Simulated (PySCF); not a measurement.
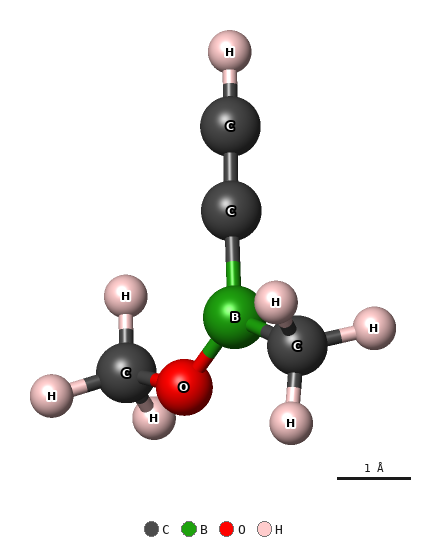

Figure 1. The structure as given in the input (ball-and-stick view, seen at a tilt). Bond lengths as drawn: B–C 1.55 to 1.57 Å, B–O 1.35 Å, C–C 1.22 Å, C–H 1.08 to 1.10 Å and C–O 1.40 Å.

## NMR shielding calculation, with input and output: C4H7BO

System: C4H7BO, SMILES C#CB(C)OC.
Method: GIAO PBE0/pcSseg-0 NMR shielding, non-relativistic, gas phase (PySCF 2.14.0).

The geometry comes from this level: PBE0-D3(BJ)/def2-SVP. Figures and captions count atoms from 1; the log counts them from 0 in places.

What the program printed
```
coarse grid: 10856 points
cycle   1  E = -255.8055892345  dE =  5.134e-01  |g| = 5.256e-01  |ddm| = 3.500e+00
cycle   2  E = -255.7272766623  dE =  7.831e-02  |g| = 8.256e-01  |ddm| = 1.535e+00
cycle   3  E = -255.8625813831  dE = -1.353e-01  |g| = 1.260e-01  |ddm| = 9.850e-01
cycle   4  E = -255.8659952972  dE = -3.414e-03  |g| = 4.978e-02  |ddm| = 1.423e-01
cycle   5  E = -255.8664628257  dE = -4.675e-04  |g| = 2.553e-02  |ddm| = 6.069e-02
cycle   6  E = -255.8666198752  dE = -1.570e-04  |g| = 3.010e-03  |ddm| = 2.368e-02
cycle   7  E = -255.8666221952  dE = -2.320e-06  |g| = 4.747e-04  |ddm| = 3.683e-03
final grid: 104856 points
cycle   8  E = -255.8258802796  dE = -1.560e-05  |g| = 5.297e-03  |ddm| = 2.032e-02
cycle   9  E = -255.8258775094  dE =  2.770e-06  |g| = 6.690e-03  |ddm| = 1.032e-02
cycle  10  E = -255.8258866893  dE = -9.180e-06  |g| = 1.074e-03  |ddm| = 6.409e-03
cycle  11  E = -255.8258869112  dE = -2.219e-07  |g| = 1.018e-04  |ddm| = 1.199e-03
cycle  12  E = -255.8258869131  dE = -1.961e-09  |g| = 5.442e-05  |ddm| = 1.752e-04
cycle  13  E = -255.8258869136  dE = -4.383e-10  |g| = 3.782e-05  |ddm| = 7.497e-05
cycle  14  E = -255.8258869139  dE = -3.625e-10  |g| = 2.822e-06  |ddm| = 3.102e-05
```

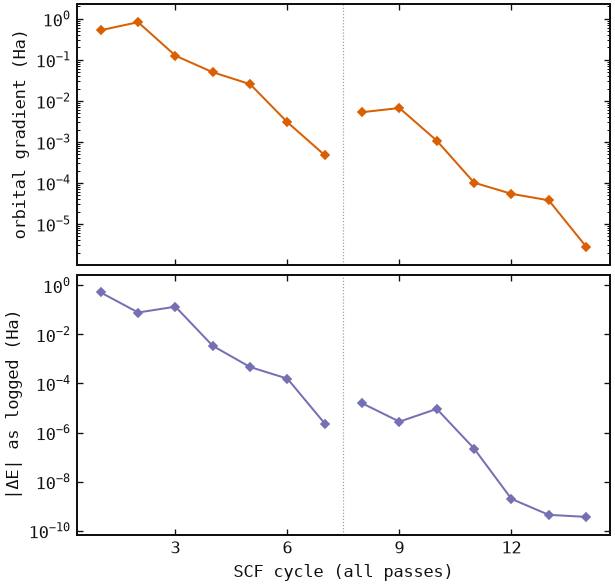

Figure 2. Convergence of the self-consistent field: orbital gradient and size of the energy change against the SCF cycle. The dotted line marks the change from a coarse to the final integration grid. The first 7 cycles use a coarse grid, the final grid takes over at cycle 8, and the field converges after 14 cycles in all.

```
converged SCF energy = -255.8258869139

GIAO shielding tensors (ppm)
atom      isotropic    diamagn.    paramagn.     s11        s22        s33       span
  0 C       81.638     273.933    -192.295     14.965     15.458    214.489    199.524
  1 C       99.982     279.781    -179.800     -0.245      4.017    296.173    296.418
  2 B       65.526     179.148    -113.622     23.003     73.022    100.552     77.549
  3 C      181.365     259.867     -78.502    162.406    182.004    199.683     37.277
  4 O      155.823     403.099    -247.276    -68.137    159.683    375.921    444.058
  5 C      132.202     246.115    -113.912    103.529    105.468    187.610     84.081
  6 H       29.817      29.795       0.022     26.177     26.608     36.667     10.489
  7 H       32.165      30.946       1.219     28.188     30.653     37.653      9.466
  8 H       32.082      30.294       1.788     28.665     30.458     37.123      8.458
  9 H       32.101      30.390       1.711     28.739     30.362     37.203      8.464
 10 H       27.972      29.609      -1.638     23.514     28.851     31.551      8.037
 11 H       28.547      28.147       0.401     24.441     26.663     34.538     10.098
 12 H       28.554      28.232       0.322     24.441     26.664     34.556     10.115
```

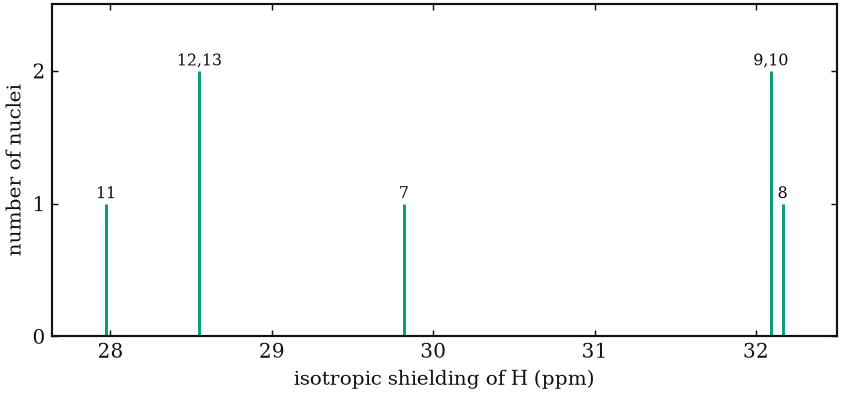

Figure 3. Isotropic shieldings of the hydrogen nuclei in this fixed geometry, labelled by atom number; shielding grows to the right, so chemical shift grows to the left. The least shielded is H11 (28.0 ppm), the most shielded H8 (32.2 ppm).

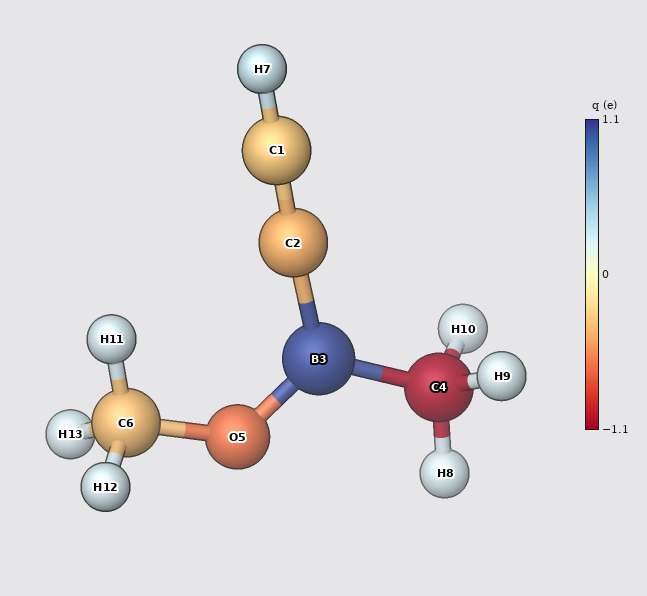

Figure 4. Mulliken charges, as the colour of each atom (ball-and-stick view, seen at a tilt; atoms are numbered from 1 in the order of the input; Mulliken charges depend strongly on the basis). By element: C −1.04 to −0.30, B +1.02, O −0.64 and H +0.23 to +0.29 e.

This output came from the following input.

The input
```
{"job": {"kind": "nmr", "xc": "PBE0", "basis": "pcSseg-0", "pop": true}, "charge": 0, "multiplicity": 1}
C      0.335628     2.440094     0.273289
C     -0.089855     1.311872     0.102228
B     -0.679495    -0.104068    -0.114873
C     -2.229734    -0.315405    -0.228474
O      0.131687    -1.180753    -0.204203
C      1.532419    -1.147457    -0.106237
H      0.709569     3.437059     0.424040
H     -2.494125    -1.367465    -0.405415
H     -2.648416     0.304033    -1.038669
H     -2.724975     0.026112     0.696343
H      1.911567    -0.124609     0.046916
H      1.968654    -1.560036    -1.028853
H      1.850015    -1.779821     0.737050
```

The first line tells a small driver script what to run in PySCF; the rest is the geometry in Å.

Launch command:
```bash
OMP_NUM_THREADS=1 python <driver script> task.json out
```

Results in brief

- outcome: converged
- total energy: −255.825887 hartree
- HOMO: −8.17 eV
- LUMO: −0.70 eV
- dipole moment: 1.99 D
- isotropic shielding, C: 81.6 to 181.4 ppm
- isotropic shielding, B: 65.5 ppm
- isotropic shielding, O: 155.8 ppm
- isotropic shielding, H: 28.0 to 32.2 ppm
- hardware: 1 CPU thread, shared host
- wall time: 5.5 s
- peak memory: 0.44 GiB

Hardware used: one thread of Arm Neoverse V1. The machine was shared with other jobs.
